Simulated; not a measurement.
# SiF₂ (singlet): trial inputs and their diagnosis

2 inputs are run for SiF₂ (singlet) as typed; the log has to tell whether the result can be used and what must change.

The runs use an electronic-structure code, Gaussian basis; the settings change from run to run.

37 further runs of the same task are left out: 9 for a known fault of the program, 11 that didn't finish, 17 set aside as unsound or not needed. Runs told in other sessions of the task aren't counted.

## (1) What is computed

The geometry is a PBE0/def2-TZVP stationary point (not a proven minimum) of the parent state, kept for this charge and spin.

3 atoms, charge 0, spin multiplicity 1.

Atoms are counted from 1 here; the program's logs count them from 0.

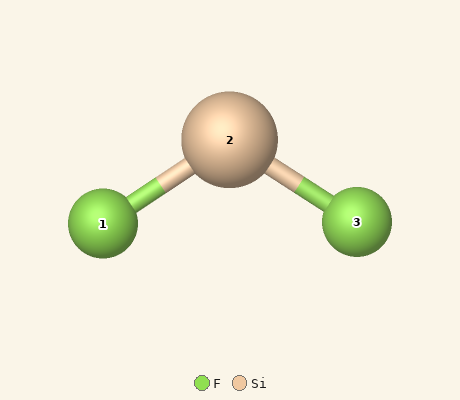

The structure; fluorine green, silicon light orange; atoms are numbered from 1 in the order of the file.

## (2) Input 1

The input, in.yaml:

```yaml
crystal:
  periodic: [false, false, false]
  atoms:
    - {symbol: F, position_ang: [0.000000, -0.371280, 1.337507]}
    - {symbol: Si, position_ang: [0.000000, 0.502304, 0.000000]}
    - {symbol: F, position_ang: [0.000000, -0.371280, -1.337507]}
basis:
  gaussian: {orbitals: cc-pVDZ}
magnetization: {spin_polarized: false}
correlation: {method: fic_mrcisd_q, electrons: valence}
output: {forces: true}
```

Started as:

```sh
> dft run in.yaml --threads 1 --pin off --events-out ev --progress --plain --max-ram 2393MiB
```

The log of the run:

```text
Error: this correlation method needs an active space: name one as the reference
```

Run time: 0.03 s. Hardware: 1 thread of Arm Neoverse V1, shared host.

Diagnosis: The run was refused. This method needs an active space and has none. To mend it, add an active_space block.

## (3) Input 2

The input, in.yaml:

```yaml
crystal:
  periodic: [false, false, false]
  atoms:
    - {symbol: F, position_ang: [0.000000, -0.371280, 1.337507]}
    - {symbol: Si, position_ang: [0.000000, 0.502304, 0.000000]}
    - {symbol: F, position_ang: [0.000000, -0.371280, -1.337507]}
basis:
  gaussian: {orbitals: STO-3G}
correlation: {method: sc_nevpt2, electrons: valence, active_space: {window: {electrons: 2, orbitals: 2}, states: [{multiplicity: 1, weights: [0]}]}}
scf: {lower_state_search: light}
```

The command is unchanged.

The log of the run:

```text
Error: set 0 asks for 1 states and needs as many positive weights; it has [0.0]
```

It took 0.03 s on 1 thread of Arm Neoverse V1, shared host.

**Diagnosis.** The run was refused. The list of states asked for (weights, spin or count) can't be met. Fix: mend what the message names.

## (4) How the runs ended

```tsv
input	level	ended	cause	time
1	'fic_mrcisd_q'/cc-pVDZ	refused	this method needs an active space and has none	0.03 s
2	NEVPT2(2,2)/STO-3G	refused	the list of states asked for (weights, spin or count) can't be met	0.03 s
```

2 refused.
